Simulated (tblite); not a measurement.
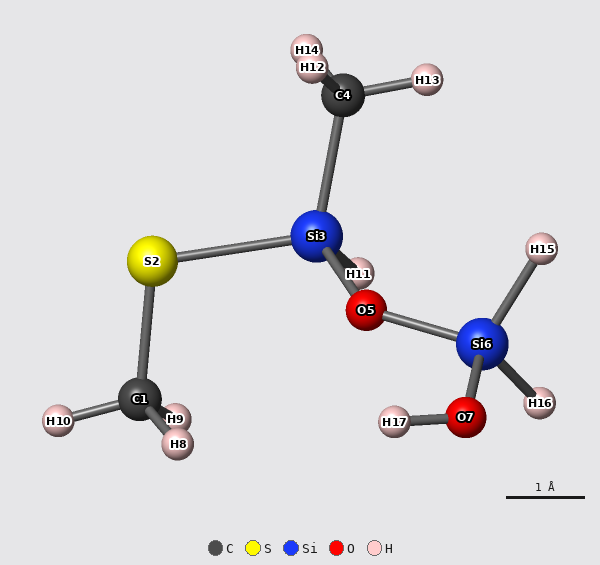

**Figure 1.** The input geometry (ball-and-stick view, seen at a tilt; atoms are numbered from 1 in the order of the input). Bond lengths as drawn: C–H 1.08 to 1.10 Å, C–S 1.81 Å, C–Si 1.85 Å, H–O 0.97 Å, H–Si 1.48 to 1.49 Å, O–Si 1.65 to 1.66 Å and S–Si 2.13 Å.

**Geometry relaxation of C$_{2}$H$_{10}$O$_{2}$SSi$_{2}$**

System: C$_{2}$H$_{10}$O$_{2}$SSi$_{2}$.
Method: GFN2-xTB geometry optimisation, gas phase (tblite 0.8.0).

It belongs to a series of runs on one base structure; here: constitutional isomer.

## Input file
```
{"job": {"kind": "relax", "xc": "GFN2-xTB", "basis": "xTB"}, "charge": 0, "multiplicity": 1}
C      1.541900    -2.346500     1.007500
S      2.193400    -0.746100     0.471100
Si     0.511900     0.555300     0.628700
C      1.041800     2.282900     0.213500
O     -0.656000    -0.043400    -0.385400
Si    -2.235400     0.260300    -0.778400
O     -2.679200    -0.753300    -2.002200
H      0.738900    -2.666700     0.343500
H      1.155000    -2.288200     2.032200
H      2.326400    -3.092700     0.986700
H     -0.000900     0.482900     2.016100
H      1.428000     2.340000    -0.797000
H      0.204800     2.982200     0.315000
H      1.834400     2.615400     0.898800
H     -2.370600     1.670400    -1.226400
H     -3.090600     0.025700     0.417000
H     -1.950900    -1.266400    -2.377500
```

The first line tells a small driver script what to run in tblite; the rest is the geometry in Å.

Run on 1 CPU thread, shared host.

Run as:
```bash
OMP_NUM_THREADS=1 python <driver script> task.json out
```

## Log
```
step      E/eV     max force
  0    -663.68769    1.442
  1    -663.75598    0.761
  2    -663.78708    0.393
  3    -663.79985    0.256
  4    -663.80578    0.194
  5    -663.80998    0.204
  6    -663.81437    0.197
  7    -663.81759    0.162
  8    -663.81952    0.107
  9    -663.82069    0.086
 10    -663.82171    0.084
 11    -663.82270    0.074
 12    -663.82363    0.090
 13    -663.82463    0.074
 14    -663.82580    0.087
 15    -663.82700    0.086
 16    -663.82803    0.079
 17    -663.82890    0.079
 18    -663.82983    0.087
 19    -663.83091    0.117
 20    -663.83196    0.094
 21    -663.83296    0.075
 22    -663.83412    0.095
 23    -663.83562    0.128
 24    -663.83739    0.152
 25    -663.83906    0.105
 26    -663.84042    0.097
 27    -663.84188    0.150
 28    -663.84386    0.170
 29    -663.84541    0.212
 30    -663.84513    0.277
 31    -663.84724    0.063
 32    -663.84771    0.064
 33    -663.84916    0.105
 34    -663.85018    0.115
 35    -663.85175    0.089
 36    -663.85268    0.086
 37    -663.85350    0.082
 38    -663.85434    0.107
 39    -663.85557    0.098
 40    -663.85668    0.080
 41    -663.85738    0.067
 42    -663.85785    0.096
 43    -663.85828    0.122
 44    -663.85915    0.112
 45    -663.86029    0.079
 46    -663.86151    0.051
 47    -663.86178    0.042
 48    -663.86204    0.039
 49    -663.86229    0.046
 50    -663.86260    0.050
 51    -663.86289    0.047
 52    -663.86317    0.040
 53    -663.86347    0.053
 54    -663.86392    0.061
 55    -663.86461    0.086
 56    -663.86551    0.089
 57    -663.86643    0.087
 58    -663.86744    0.090
 59    -663.86867    0.115
 60    -663.87024    0.166
 61    -663.86864    0.316
 62    -663.87437    0.181
 63    -663.87685    0.110
 64    -663.87966    0.273
 65    -663.88282    0.085
 66    -663.88434    0.089
 67    -663.88421    0.250
 68    -663.88764    0.115
 69    -663.88916    0.097
 70    -663.89371    0.144
 71    -663.89536    0.111
 72    -663.89651    0.117
 73    -663.89957    0.142
 74    -663.90204    0.100
 75    -663.90438    0.118
 76    -663.90524    0.159
 77    -663.90606    0.069
 78    -663.90681    0.077
 79    -663.90741    0.088
 80    -663.90798    0.072
 81    -663.90853    0.060
 82    -663.90915    0.058
 83    -663.90995    0.065
 84    -663.91072    0.061
 85    -663.91141    0.076
 86    -663.91203    0.059
 87    -663.91273    0.060
 88    -663.91342    0.055
 89    -663.91431    0.064
 90    -663.91504    0.075
 91    -663.91552    0.099
 92    -663.91598    0.090
 93    -663.91660    0.081
 94    -663.91732    0.077
 95    -663.91790    0.068
 96    -663.91821    0.046
 97    -663.91842    0.033
 98    -663.91861    0.033
 99    -663.91877    0.037
100    -663.91895    0.037
101    -663.91913    0.034
102    -663.91931    0.028
103    -663.91949    0.032
104    -663.91965    0.033
105    -663.91980    0.030
106    -663.91995    0.025
107    -663.92013    0.031
108    -663.92035    0.032
109    -663.92057    0.031
110    -663.92079    0.031
111    -663.92101    0.040
112    -663.92128    0.047
113    -663.92154    0.042
114    -663.92171    0.025
115    -663.92180    0.023
116    -663.92187    0.020
117    -663.92196    0.021
118    -663.92206    0.021
119    -663.92214    0.018
120    -663.92219    0.019
121    -663.92225    0.019
122    -663.92237    0.025
123    -663.92263    0.041
124    -663.92306    0.055
125    -663.92354    0.054
126    -663.92387    0.034
127    -663.92403    0.021
128    -663.92410    0.022
129    -663.92416    0.017
130    -663.92422    0.019
131    -663.92429    0.027
132    -663.92437    0.028
133    -663.92446    0.031
134    -663.92456    0.021
135    -663.92465    0.020
136    -663.92468    0.019
137    -663.92472    0.017
138    -663.92475    0.013
139    -663.92478    0.012
140    -663.92481    0.010
141    -663.92483    0.010
```

## Trajectory as extended XYZ (Å, eV, eV/Å), 6 of the 142 frames kept, from step=0 to step=141
```
17
Properties=species:S:1:pos:R:3:forces:R:3 step=0 energy=-663.68769
C     1.5419   -2.3465    1.0075   -0.6250  -0.3390   0.3570
S     2.1934   -0.7461    0.4711    0.3740  -0.0410  -0.0850
Si    0.5119    0.5553    0.6287   -1.0760  -0.9570   0.0770
C     1.0418    2.2829    0.2135    0.2290   0.7980   0.1940
O    -0.6560   -0.0434   -0.3854   -0.0500   0.4690   0.4100
Si   -2.2354    0.2603   -0.7784   -0.3160  -0.0050  -0.1240
O    -2.6792   -0.7533   -2.0022    0.9390   0.2970   0.6600
H     0.7389   -2.6667    0.3435    0.0610   0.1210   0.0220
H     1.1550   -2.2882    2.0322    0.1070   0.1340  -0.2740
H     2.3264   -3.0927    0.9867    0.2240   0.1400  -0.1090
H    -0.0009    0.4829    2.0161    0.0460  -0.0670  -0.3150
H     1.4280    2.3400   -0.7970    0.0230   0.1340  -0.0680
H     0.2048    2.9822    0.3150    0.2590  -0.2000  -0.1070
H     1.8344    2.6154    0.8988   -0.2880  -0.1060  -0.3180
H    -2.3706    1.6704   -1.2264    0.1650  -0.4760   0.0750
H    -3.0906    0.0257    0.4170    0.3830  -0.0700  -0.4580
H    -1.9509   -1.2664   -2.3775   -0.4560   0.1690   0.0630
17
Properties=species:S:1:pos:R:3:forces:R:3 step=28 energy=-663.84386
C     1.4573   -2.3122    0.9666    0.0180   0.0210  -0.0180
S     2.1844   -0.7562    0.3570   -0.0420  -0.0550   0.0420
Si    0.5197    0.5486    0.7193    0.0830   0.0210  -0.1280
C     1.0422    2.2870    0.2169    0.0180  -0.0020  -0.0260
O    -0.7057    0.0287   -0.1953   -0.0690  -0.0270  -0.0150
Si   -2.2293    0.2444   -0.7378   -0.0410   0.0460   0.0320
O    -2.5177   -0.8891   -1.8502    0.0050  -0.0050  -0.0270
H     0.6235   -2.5954    0.3344   -0.0270   0.0050  -0.0370
H     1.1230   -2.1775    1.9890    0.0040  -0.0060   0.0440
H     2.2347   -3.0660    0.9248    0.0230  -0.0190  -0.0180
H     0.0997    0.3754    2.0986   -0.0140   0.0280   0.1670
H     1.4055    2.2869   -0.8068    0.0260   0.0460  -0.0150
H     0.2112    2.9806    0.2765   -0.0370  -0.0090   0.0220
H     1.8382    2.6562    0.8512    0.0450   0.0350   0.0180
H    -2.2966    1.6042   -1.2686    0.0150  -0.0590  -0.0290
H    -3.1547   -0.0270    0.3490    0.0100  -0.0360  -0.0250
H    -1.8425   -1.1765   -2.4615   -0.0180   0.0140   0.0110
17
Properties=species:S:1:pos:R:3:forces:R:3 step=56 energy=-663.86551
C     1.3336   -2.3120    0.8953    0.0270  -0.0050   0.0010
S     2.1065   -0.7831    0.2851   -0.0190   0.0490  -0.0190
Si    0.5675    0.6185    0.8153    0.0580   0.0140  -0.0660
C     1.0717    2.3331    0.2109   -0.0060  -0.0010  -0.0130
O    -0.8066    0.1203    0.1282   -0.0140  -0.0080  -0.0060
Si   -2.2065    0.1539   -0.7049   -0.0260   0.0330   0.0120
O    -2.2819   -1.0583   -1.7702   -0.0020   0.0280   0.0230
H     0.4220   -2.5153    0.3437   -0.0160   0.0430  -0.0230
H     1.1196   -2.2121    1.9539    0.0010  -0.0120   0.0200
H     2.0574   -3.1015    0.7316   -0.0060  -0.0730   0.0090
H     0.3482    0.5370    2.2528   -0.0450  -0.0230   0.0670
H     1.4023    2.3159   -0.8241   -0.0180   0.0140   0.0130
H     0.2229    3.0050    0.2869    0.0180   0.0280  -0.0240
H     1.8795    2.7450    0.8063   -0.0070  -0.0280  -0.0030
H    -2.2654    1.4637   -1.3479    0.0000  -0.0270  -0.0080
H    -3.2594   -0.1718    0.2369    0.0060  -0.0220   0.0100
H    -1.7184   -1.1263   -2.5365    0.0490  -0.0110   0.0090
17
Properties=species:S:1:pos:R:3:forces:R:3 step=85 energy=-663.91141
C     1.0114   -2.2573    0.6979   -0.0110   0.0390  -0.0300
S     1.8773   -0.7323    0.2101    0.0100   0.0100  -0.0060
Si    0.5149    0.7746    0.9262    0.0110  -0.0400  -0.0050
C     1.1246    2.3913    0.1662   -0.0130  -0.0080   0.0050
O    -0.9840    0.3827    0.4657    0.0040   0.0140  -0.0060
Si   -2.1437   -0.0052   -0.6156    0.0100   0.0180   0.0020
O    -1.6635   -1.2154   -1.5733    0.0000  -0.0520  -0.0290
H    -0.0421   -2.1661    0.4628   -0.0620   0.0020  -0.0060
H     1.1510   -2.4367    1.7575    0.0100   0.0200   0.0550
H     1.4565   -3.0605    0.1238    0.0180  -0.0730  -0.0140
H     0.4245    0.7377    2.3795    0.0150  -0.0040   0.0160
H     1.3367    2.2835   -0.8944   -0.0230   0.0130   0.0000
H     0.3817    3.1725    0.2875    0.0100   0.0170  -0.0010
H     2.0406    2.7174    0.6473   -0.0160   0.0090   0.0100
H    -2.4140    1.2175   -1.3587    0.0000   0.0290  -0.0310
H    -3.2336   -0.5831    0.1464    0.0410  -0.0140   0.0300
H    -0.8453   -1.2085   -2.0656   -0.0020   0.0200   0.0120
17
Properties=species:S:1:pos:R:3:forces:R:3 step=113 energy=-663.92154
C     0.9451   -2.2397    0.6951    0.0010  -0.0060  -0.0010
S     1.8264   -0.7723    0.0726   -0.0140  -0.0030   0.0160
Si    0.5479    0.7598    0.8831    0.0270  -0.0020   0.0220
C     1.1199    2.4149    0.1827    0.0080   0.0080  -0.0030
O    -0.9730    0.4175    0.4620   -0.0080   0.0110  -0.0200
Si   -2.1130   -0.0264   -0.6195   -0.0320  -0.0200   0.0190
O    -1.5966   -1.2313   -1.5673    0.0100   0.0060  -0.0040
H    -0.1090   -2.1560    0.4517    0.0090  -0.0280   0.0040
H     1.0809   -2.3184    1.7698    0.0060   0.0190  -0.0190
H     1.3805   -3.1029    0.2027   -0.0060   0.0030   0.0040
H     0.5243    0.6585    2.3369    0.0030  -0.0030   0.0060
H     1.2923    2.3678   -0.8892    0.0010   0.0030   0.0070
H     0.3700    3.1762    0.3705    0.0050   0.0070   0.0010
H     2.0448    2.7329    0.6517   -0.0050  -0.0050  -0.0120
H    -2.4243    1.1773   -1.3793   -0.0070   0.0030  -0.0060
H    -3.1578   -0.6422    0.1764    0.0010   0.0060  -0.0120
H    -0.7653   -1.2038   -2.0368    0.0020   0.0000  -0.0020
17
Properties=species:S:1:pos:R:3:forces:R:3 step=141 energy=-663.92483
C     0.9316   -2.2409    0.7005   -0.0020  -0.0020   0.0040
S     1.7433   -0.7782   -0.0197   -0.0030  -0.0010   0.0030
Si    0.5178    0.7684    0.8490    0.0020  -0.0080   0.0050
C     1.1507    2.4203    0.1957    0.0000   0.0030  -0.0030
O    -1.0167    0.5057    0.4207   -0.0030  -0.0050  -0.0020
Si   -2.1435   -0.0379   -0.6322   -0.0030   0.0000   0.0030
O    -1.5429   -1.2101   -1.5717    0.0000   0.0000  -0.0020
H    -0.1234   -2.2352    0.4470   -0.0060   0.0030   0.0000
H     1.0623   -2.2326    1.7781    0.0040   0.0010  -0.0030
H     1.4158   -3.1130    0.2742    0.0030   0.0010   0.0000
H     0.5137    0.6110    2.2981   -0.0020   0.0000   0.0000
H     1.2689    2.4114   -0.8842    0.0020   0.0010  -0.0060
H     0.4579    3.2148    0.4513   -0.0030   0.0040   0.0060
H     2.1142    2.6625    0.6303    0.0070   0.0030  -0.0020
H    -2.5444    1.1344   -1.3994    0.0010  -0.0020   0.0000
H    -3.1437   -0.7054    0.1806    0.0050   0.0000  -0.0030
H    -0.6686   -1.1632   -1.9550   -0.0010   0.0030  -0.0020
```

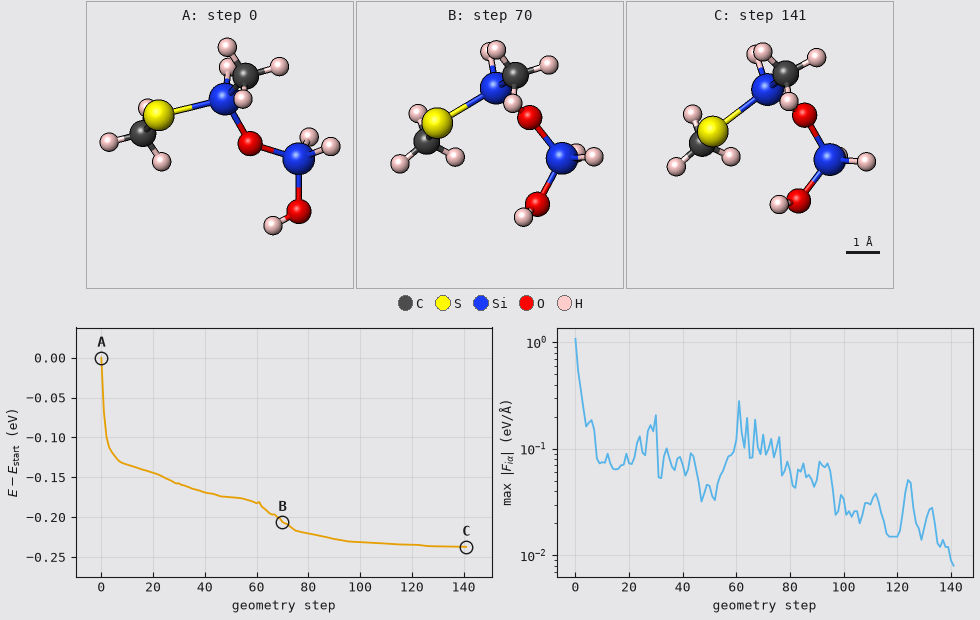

**Figure 2.** Frames of the relaxation (ball-and-stick view, seen at a tilt) above the curves, on which the letters mark them (steps are counted from 0).

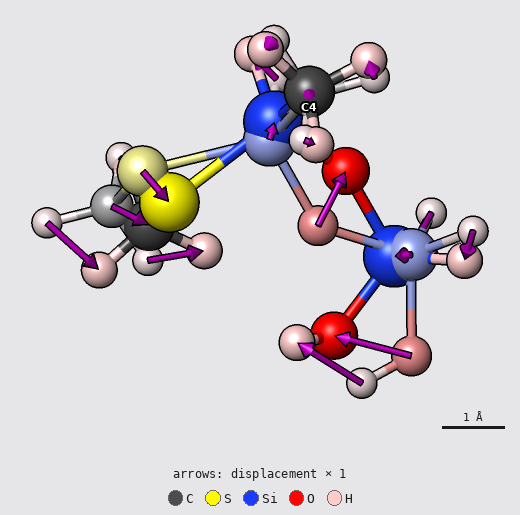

**Figure 3.** Start (faint) and end (solid) with the displacements as pink arrows, at true length (ball-and-stick view, seen at a tilt). The two geometries are laid on each other by the best rigid fit. The largest move after the best rigid fit is that of H17, 1.35 Å. By element the largest moves are H 1.35 Å, O 1.30 Å, C 0.69 Å, S 0.67 Å, Si 0.35 Å. Among the contacts that change: Si3–O5 1.659 → 1.615 Å, Si6–H16 1.488 → 1.451 Å, Si6–O7 1.650 → 1.618 Å, Si3–C4 1.854 → 1.886 Å. Among the angles that change: Si3–O5–Si6 138.6° → 151.6°, H15–Si6–H16 109.8° → 118.4°, Si6–O7–H17 114.3° → 122.5°. The energy falls by 0.237 eV in 141 geometry steps. The largest force component goes from 1.1 to 0.008 eV/Å. (Atoms are counted from 1 in the order of the input.)

## Summary

```json
{"quantity": "outcome", "value": "converged"}
{"quantity": "total energy", "value": "−663.9248 eV"}
{"quantity": "wall time", "value": "3.6 s"}
{"quantity": "peak memory", "value": "0.18 GiB"}
```

Hardware: one thread of Intel Xeon at 2.5 GHz. The machine was shared with other jobs.
